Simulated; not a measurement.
# Where the states of liquid mixture of acetonitrile and H₂O at 300 K lie

Liquid mixture of acetonitrile and H₂O at 300 K. The cell, 204 atoms, is a snapshot of molecular dynamics with a classical force field. A PBEsol calculation by the program (a plane-wave cutoff of 420 eV and the Γ point alone). The curves show what each element contributes.

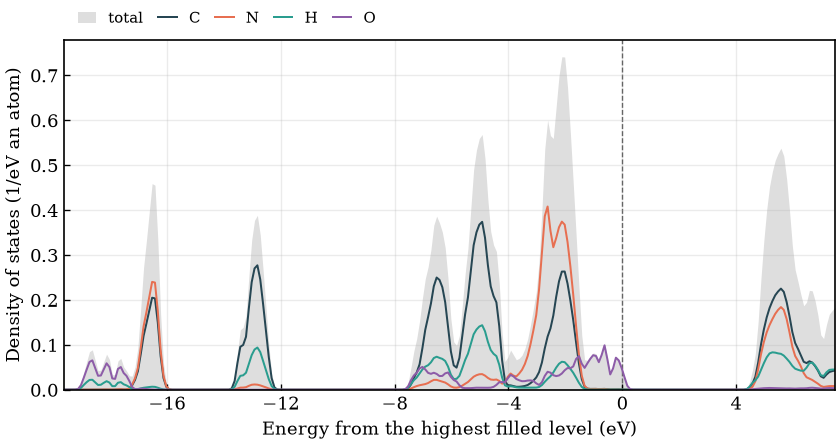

The gap between the highest filled and the lowest empty level is 4.6 eV. Only the Γ point was run; other k-points may narrow this a little. The uppermost 1.5 eV of filled states are mostly O p (about 85 %). The coloured curves come from projections on atomic orbitals, which miss part of the empty states. PBEsol as a rule gives too small a gap. Another cell of the same composition would give somewhat different levels, above all at the edges of the gap, where single levels can stand apart from the rest.

Measured cost: 32 s on 8 threads of Arm Neoverse V1, shared host (SCF and DOS, PBEsol, H107C58N29O10, 204 atoms, k-mesh 1×1×1, cutoff 420 eV).
